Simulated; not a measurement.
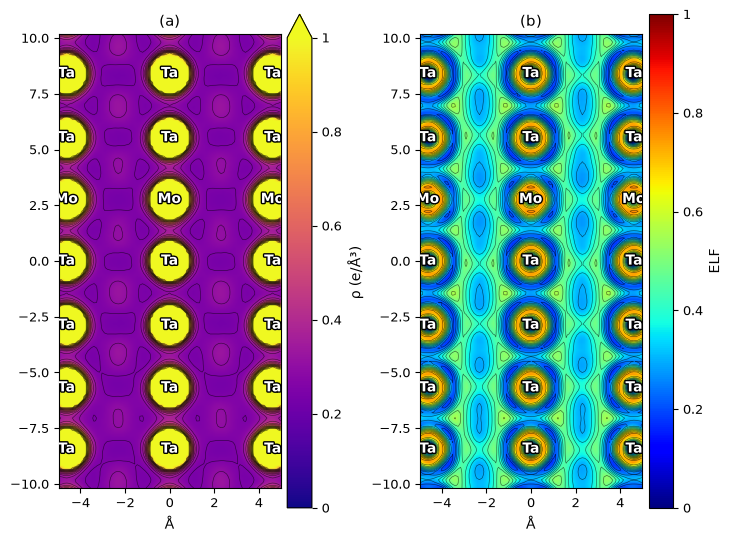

Figure 1: Ta6Mo. (a) valence pseudo-density; (b) ELF on the (010) plane of the conventional cell.

Space group R-3m; a generated structure, not necessarily the stable one; changed on purpose from its base cell (volume × 0.97, shape and atoms relaxed); computed pressure about 7 GPa in this cell; computed without spin polarisation.

Level of theory: DFT PBE, scalar-relativistic, plane waves, PAW.

```xyz
21
Lattice="4.6245 0.0000 0.0000 -2.3123 4.0049 0.0000 0.0000 0.0000 19.6499" Properties=species:S:1:pos:R:3 pbc="T T T"
Ta    2.3123    1.3350    3.7830
Ta    0.0000    2.6700   10.3329
Ta    0.0000    0.0000   16.8830
Ta    0.0000    2.6700    4.6492
Ta    0.0000    0.0000   11.1991
Ta    2.3123    1.3350   17.7490
Ta    0.0000    0.0000    2.7669
Ta    2.3123    1.3350    9.3170
Ta    0.0000    2.6700   15.8669
Ta    0.0000    2.6700    1.9009
Ta    0.0000    0.0000    8.4509
Ta    2.3123    1.3350   15.0008
Ta    2.3123    1.3350    0.9063
Ta    0.0000    2.6700    7.4562
Ta    0.0000    0.0000   14.0061
Ta    0.0000    0.0000    5.6439
Ta    2.3123    1.3350   12.1938
Ta    0.0000    2.6700   18.7437
Mo    0.0000    0.0000    0.0000
Mo    2.3123    1.3350    6.5499
Mo    0.0000    2.6700   13.1000
```

Question: Describe what can be read from this map.

Answer: The plane passes through Ta and Mo nuclei. Ta–Ta (2.75 Å): ρ at the midpoint is about 0.37 e/Å³; the ELF is about 0.30 at the midpoint. Ta–Mo (2.77 Å): the density is about 0.36 e/Å³ at the midpoint; the ELF is about 0.30 at the midpoint. Ta–Ta (2.81 Å): ρ is about 0.33 e/Å³ halfway; the ELF is about 0.30 at the midpoint. Ta–Ta (2.88 Å): the density is about 0.3 e/Å³ at the midpoint; the ELF is about 0.30 at the midpoint (no localised pair shows between them). Between the atoms the lowest density in this plane is 0.23 e/Å³. The features right at Ta and Mo lie inside the PAW spheres, where the map follows smoothed inner orbitals and isn't to be read closely.

Question: Does the calculation make it a metal, or give it a gap?

Answer: It is metallic or semimetallic at this level of theory: no gap opens.

Time and hardware: a run of the PBE fixed-volume relaxation behind this (7 atoms in its input) took 6.1 min on one thread of Arm Neoverse V2, with a peak memory of 1 GiB. The command was `dft run input.yaml --threads 1 --pin off --max-ram 2560MiB --backend cpu --events-out ev --progress --plain --runs-dir out`. The host was shared, and the program was a development build.
